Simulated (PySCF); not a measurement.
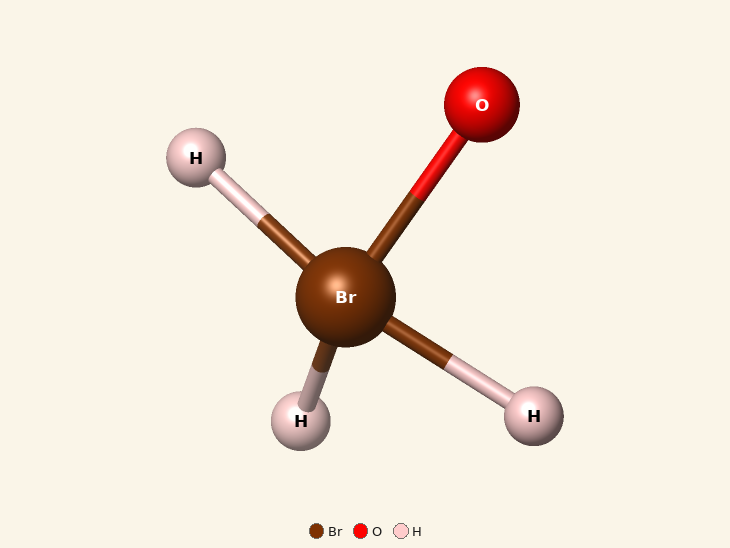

What does the picture show?

The molecule is BrH3O. This geometry has Cs symmetry.

More results for the same structure follow; atom numbers are the same in all pictures, views and colours differ. The geometry was computed by an optimisation with PBE0/def2-TZVP.

## Shape

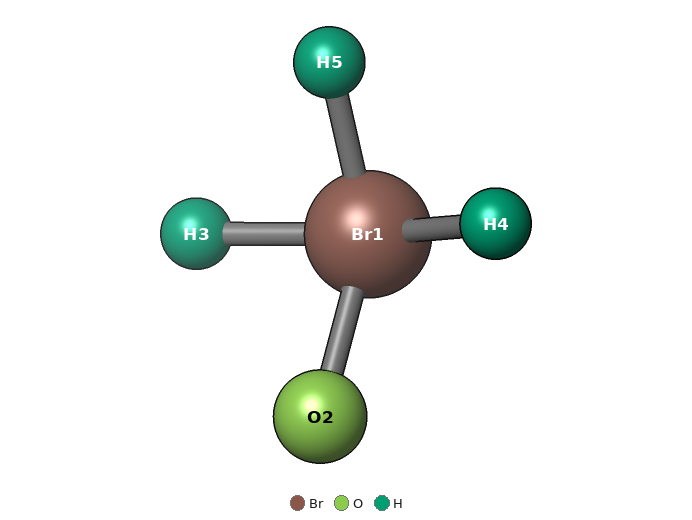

Numbered structure.

Which atoms are bonded, and how long are the bonds?

| bond | length (Å) |
| --- | --- |
| Br1–O2 | 1.672 |
| Br1–H3 | 1.562 |
| Br1–H4 | 1.562 |
| Br1–H5 | 1.502 |

## Electronic properties

Method: RKS-based PBE0, Br def2-TZVP, O def2-TZVP, H def2-TZVP; non-relativistic; density fitting (PySCF 2.14.0).

**Give the HOMO energy (Kohn–Sham orbital) at this level.**

−7.08 eV.

**Give the ideal-gas entropy at 298 K (rigid rotor, harmonic) at this level.**

259.3 J/(mol K).

**Give the HOMO–LUMO gap at this level.**

5.04 eV.

**Give the mean static polarisability at this level.**

35.6 bohr³.

## Thermal motion

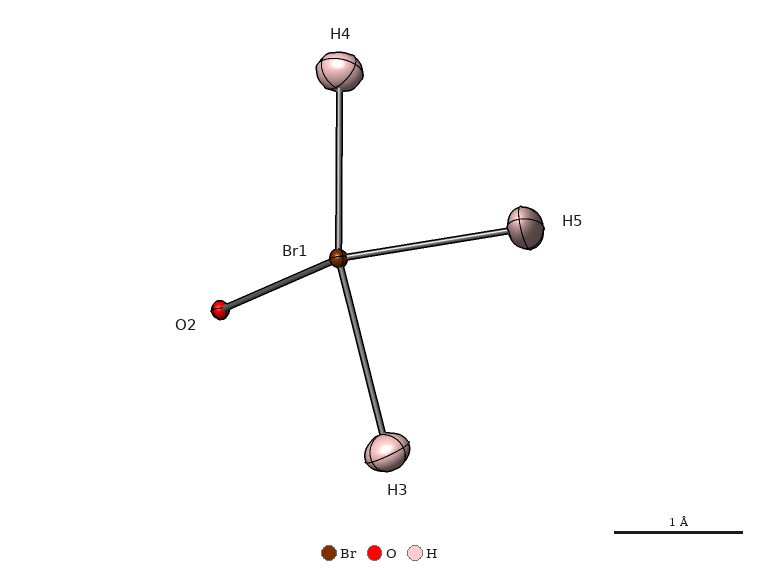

Displacement ellipsoids at the 50 % level, from the internal vibrations of the free molecule (harmonic, no overall translation or rotation; no half-axis is drawn under 0.075 Å). Vibrations computed with RKS-based PBE0, Br def2-TZVP, O def2-TZVP, H def2-TZVP; non-relativistic; density fitting (PySCF 2.14.0). Temperature: 400 K.

List U_eq and the three principal root-mean-square amplitudes for each kind of atom.

| atom | U_eq (Å²) | rms amplitudes (Å) |
| --- | --- | --- |
| Br1 | 0.00003 | 0.003, 0.004, 0.007 |
| O2 | 0.00053 | 0.012, 0.014, 0.036 |
| H3, H4 | 0.0131 | 0.095, 0.117, 0.128 |
| H5 | 0.0242 | 0.089, 0.104, 0.232 |

## Charges

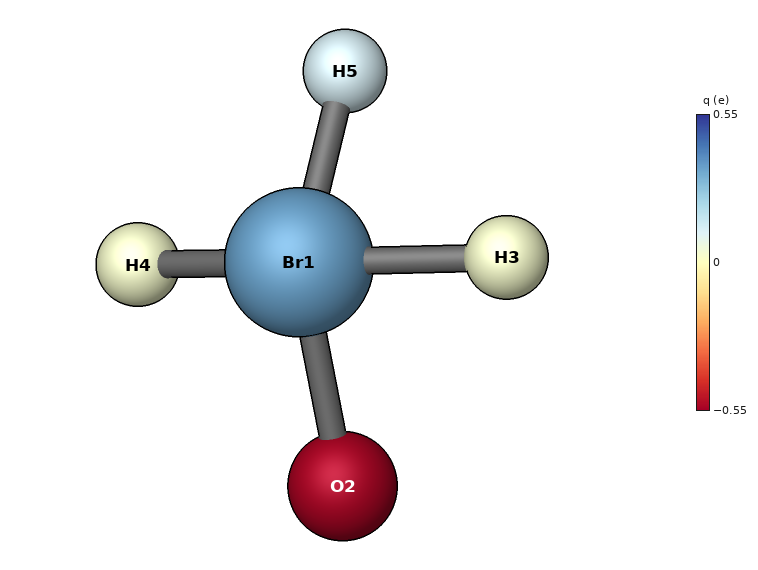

Atoms are coloured by their Mulliken charges. Method: RKS-based PBE0, Br def2-TZVP, O def2-TZVP, H def2-TZVP; non-relativistic; density fitting (PySCF 2.14.0).

Give the Mulliken charges atom by atom.

| atom | value (e) |
| --- | --- |
| Br1 | 0.35 |
| O2 | −0.53 |
| H3 | 0.03 |
| H4 | 0.03 |
| H5 | 0.12 |

## Dipole moment

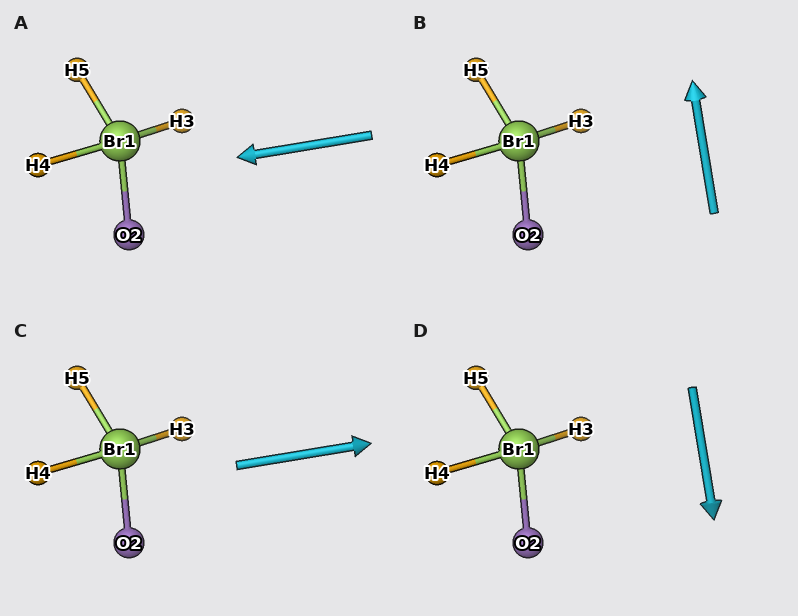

The same molecule four times, each with an arrow. Properties computed with RKS-based PBE0, Br def2-TZVP, O def2-TZVP, H def2-TZVP; non-relativistic; density fitting (PySCF 2.14.0).

**Which arrow points along the dipole moment, from the negative to the positive end?**

B. The dipole moment is 4.18 D; it points from the side of O2 to the side of H5 (the outermost atoms at the two ends).

Mulliken values depend strongly on the basis set and can even reverse the polarity of a bond.

The PySCF run behind this (5 atoms in its input) took 30 s of wall time on 4 threads (processor not recorded).
